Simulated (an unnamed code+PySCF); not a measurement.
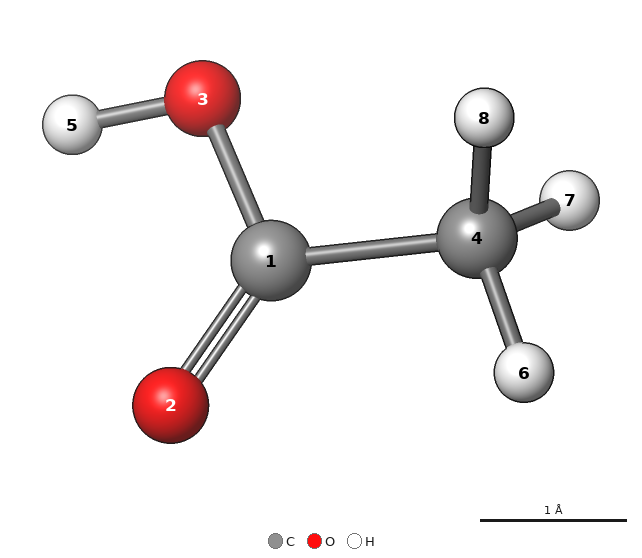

(Drawn from a calculation with the unnamed code+PySCF.)

The view is orthographic, and the bar gives the scale. Geometry: a fixed input geometry, not necessarily a minimum.

Reconstruct the coordinates (Å) as seen: x to the right, y up, z towards the viewer, origin at the mean of the atomic positions.

```xyz
8
C2H4O2
C   -0.52  -0.23  -0.11
O   -1.21  -1.23   0.00
O   -0.99   0.89  -0.70
C    0.90  -0.07   0.36
H   -1.89   0.71  -0.96
H    1.22  -1.00   0.83
H    1.54   0.18  -0.50
H    0.95   0.75   1.08
```
